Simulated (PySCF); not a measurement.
**C$_{2}$F$_{4}$K, charge +1, SMILES `[K+].FC(F)=C(F)F`: what the electrons do**

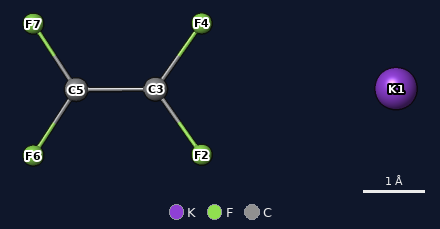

The molecule, with its atoms numbered as below. The pair's geometry is semi-empirical, so its contact may be too short or too long.

Geometry (Å), atoms numbered from 1:

```
K1      -3.3476    0.0002    0.0000
F2      -0.0915    1.0881    0.0000
C3       0.6805   -0.0016    0.0000
F4      -0.0912   -1.0884    0.0000
C5       2.0105    0.0010    0.0000
F6       2.7278    1.0933    0.0000
F7       2.7281   -1.0929    0.0000
```

## 1. Bonding charge

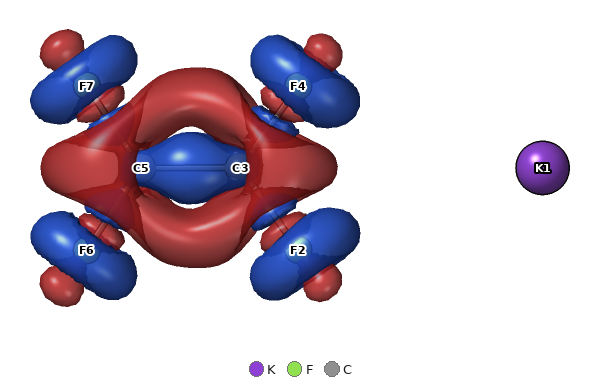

Deformation density (molecule less spherical, spin-averaged free atoms at the same positions), surfaces at ±0.05 e/Å³; blue: gain, red: loss.

Method: r2SCAN/def2-SVPD; geometry: GFN2-xTB; program: PySCF.

Q: Describe the bonding that the map shows.

A: C3–C5: +0.72 e/Å³ at the bond critical point (bond length 1.33 Å). C5–F6 and C5–F7: +0.10 e/Å³ at the bond critical point (bond length 1.31 Å); up to 0.6 Å beside the axis the gain reaches +0.30 e/Å³. C3–F4 and F2–C3: +0.02 e/Å³ at the bond critical point (bond length 1.33 Å); up to 0.6 Å beside the axis the gain reaches +0.26 e/Å³. In all, 1.4 electrons gather in the regions of gain relative to the promolecule of neutral atoms (the regions of loss give up this much and the cation's charge besides). A small or negative value marks a very polar bond, one between electron-rich atoms, whose free-atom densities already overlap strongly, a long bond to a heavier atom, or a closed-shell contact such as a hydrogen bond.

Q: Where do the Hirshfeld charges lie?

A: The highest Hirshfeld charge is on K1 (+0.90 e), the lowest on F2 and F4 (−0.07 e).

## 2. Bond critical points

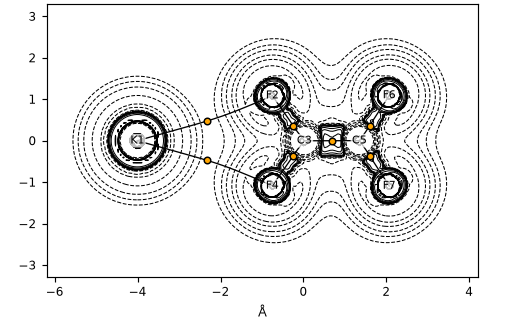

Negative Laplacian of the density (−∇²ρ) in the molecular plane (solid lines positive, dashed lines negative, contours at ±0.02 to ±8 a.u.), with bond paths and bond critical points (dots).

Q: Sort the bonds in the plane by the sign of ∇²ρ at their critical points.

A: Concentrated (∇²ρ < 0): C3–C5 (−0.89 a.u.). Depleted (∇²ρ > 0): C5–F6 and C5–F7 (+0.20 a.u., H = −0.420); C3–F4 and F2–C3 (+0.20 a.u., H = −0.373); K1–F2 and K1–F4 (+0.01 a.u., H = +0.001). A positive Laplacian with clearly negative H marks a strongly polar covalent bond, whose critical point lies close to the core of the less electronegative atom.

Q: Where along C5–F6 does the critical point lie?

A: 0.44 Å from C5 and 0.87 Å from F6.

## 3. Local ionisation energy

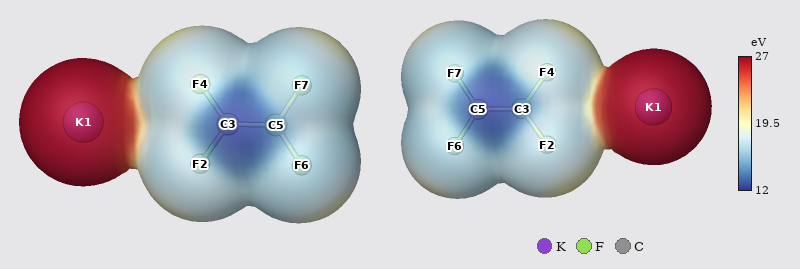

Average local ionisation energy on the surface of electron density 0.001 a.u. (back view left, front view right).

Q: Locate the minima of the map.

A: The lowest value is 12.3 eV, off the C3–C5 bond (2.1 to 2.2 Å from its atoms), and at like points elsewhere. Further minima include 16.6 eV, 1.6 Å from F7, and at like points elsewhere; 16.7 eV, 1.7 Å from F7. For comparison, the highest occupied orbital lies at −9.9 eV.

## 4. Binding density

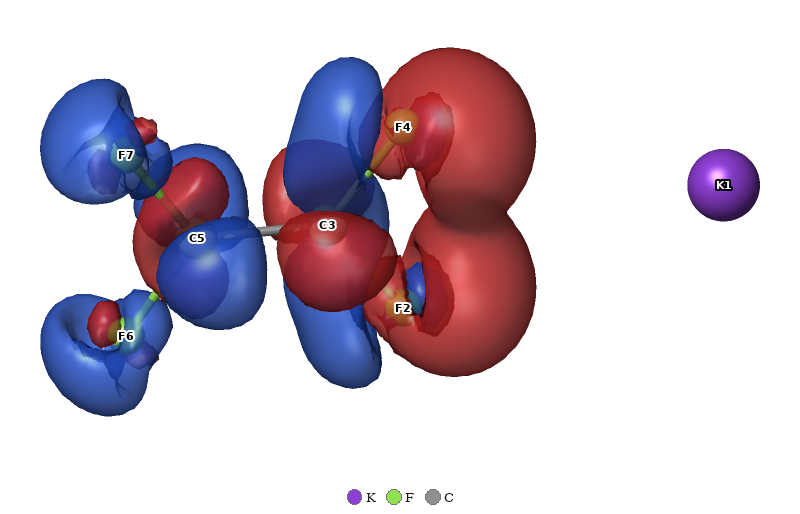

Density of the complex less the densities of the two fragments at the same geometry, ±0.006 e/Å³ (red: gain, blue: loss). Fragment A: K(+1) (atom 1); fragment B: C2F4.

Q: How is the density rearranged on binding?

A: Hirshfeld charges show 0.011 e passing from B to A. By Hirshfeld charges, electrons gather most on F2 and F4 alike (−0.023 e) and leave C5 most (+0.027 e); 0.14 e is displaced in all.

Q: What is the interaction energy, and which contacts carry it?

A: The counterpoise-corrected interaction energy of the frozen fragments is −4.7 kcal/mol without dispersion correction and −5.0 kcal/mol with D3(BJ). D3 uses neutral-atom coefficients and tends to overbind metal cations. The pair geometry is semi-empirical, not a minimum at this level. Contacts: K1···F2, 3.43 Å, ρ = 0.002 a.u.; K1···F4, 3.43 Å, ρ = 0.002 a.u. The pose is a local one from a semi-empirical search, not shown to be the most stable.

The PySCF runs shown took 36 s and 86 s on 1 thread of Arm Neoverse V2, with other jobs on the host.
